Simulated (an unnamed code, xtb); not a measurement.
## Redistribution: CHBrI2 + CH2Br2 → CH2I2 + CHBr3

Species: CHBrI2 (bromodiiodomethane) `BrC(I)I`, singlet; CH2Br2 (dibromomethane) `BrCBr`, singlet; CH2I2 (diiodomethane) `ICI`, singlet; CHBr3 (bromoform) `BrC(Br)Br`, singlet. The partners trade Br for H; both sit on C, so the bond types are kept.

Shapes, held fixed at every level: PBE0-D4/def2-TZVP. Programs: unnamed code, xtb 6.7.1, xtb 6.7.1 later snapshot. The zero-point and thermal change to 298 K, harmonic and unscaled (PBE0-D4/def2-TZVP), is -0.7 kJ/mol.

```json
{"level": "GFN0-xTB", "kind": "semi-empirical", "ΔH(298 K) (kJ/mol)": "-18.0", "less CCSD(T)/def2-TZVPP": "-16.4", "core time (sum over the molecules)": "–"}
{"level": "PBE-D4/def2-TZVPP", "kind": "GGA", "ΔH(298 K) (kJ/mol)": "-1.6", "less CCSD(T)/def2-TZVPP": "0.0", "core time (sum over the molecules)": "34 s"}
{"level": "BHLYP-D4/def2-TZVPP", "kind": "global hybrid", "ΔH(298 K) (kJ/mol)": "+0.3", "less CCSD(T)/def2-TZVPP": "+1.9", "core time (sum over the molecules)": "57 s"}
{"level": "PBE0-D4/def2-TZVPP", "kind": "global hybrid", "ΔH(298 K) (kJ/mol)": "-1.6", "less CCSD(T)/def2-TZVPP": "0.0", "core time (sum over the molecules)": "45 s"}
{"level": "B2PLYP/def2-TZVPP", "kind": "double hybrid", "ΔH(298 K) (kJ/mol)": "-1.3", "less CCSD(T)/def2-TZVPP": "+0.3", "core time (sum over the molecules)": "85 s"}
{"level": "MP2/def2-SVP", "kind": "perturbation theory", "ΔH(298 K) (kJ/mol)": "-2.0", "less CCSD(T)/def2-TZVPP": "-0.4", "core time (sum over the molecules)": "–"}
{"level": "MP2/def2-TZVPP", "kind": "perturbation theory", "ΔH(298 K) (kJ/mol)": "+0.2", "less CCSD(T)/def2-TZVPP": "+1.8", "core time (sum over the molecules)": "–"}
{"level": "CCSD(T)/def2-TZVPP", "kind": "coupled cluster or CI", "ΔH(298 K) (kJ/mol)": "-1.6", "less CCSD(T)/def2-TZVPP": "0.0", "core time (sum over the molecules)": "31 min"}
```

The highest level, CCSD(T)/def2-TZVPP, gives ΔH(298 K) = -1.6 kJ/mol; the levels span -18.0 to +0.3. That is about zero within the method's error. They disagree on the sign: 2 of 8 are positive. The column of differences is taken from that level and isn't an error. No measured value is set beside it here. For atoms past krypton def2 sets carry core potentials with scalar relativity. Relativity is left out for Br unless named. Correlated rows may include outer-core shells of Br, I, which these sets cover unevenly. Core time is wall time times threads, on shared x86 and Arm servers, and rough.

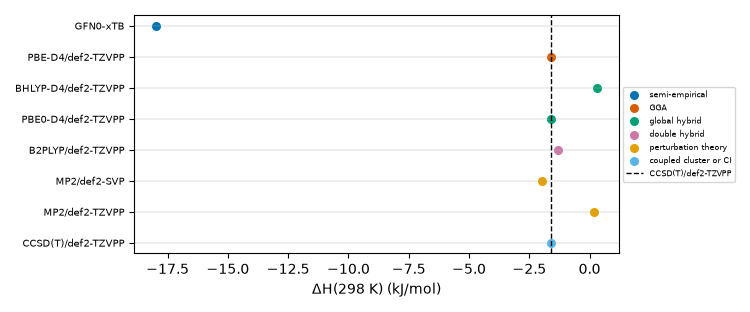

The values of the table, level by level.

Cost: wall time, on various AMD EPYC, Arm Neoverse and Intel Xeon processors (where recorded): PBE0-D4/def2-TZVPP single point in the unnamed code (4 runs, 5 atoms), 1.6 to 5 s each on 2 to 4 threads; CCSD(T)/def2-SVP single point in the unnamed code (4 runs, 5 atoms), 1.6 to 14 s each on 2 to 4 threads; CCSD(T)/def2-TZVPP single point in the unnamed code (4 runs, 5 atoms), 11 s to 4.8 min each on 2 to 4 threads. The times give a sense of scale, and aren't a controlled comparison. Some hosts were shared, and the unnamed code was a development build.
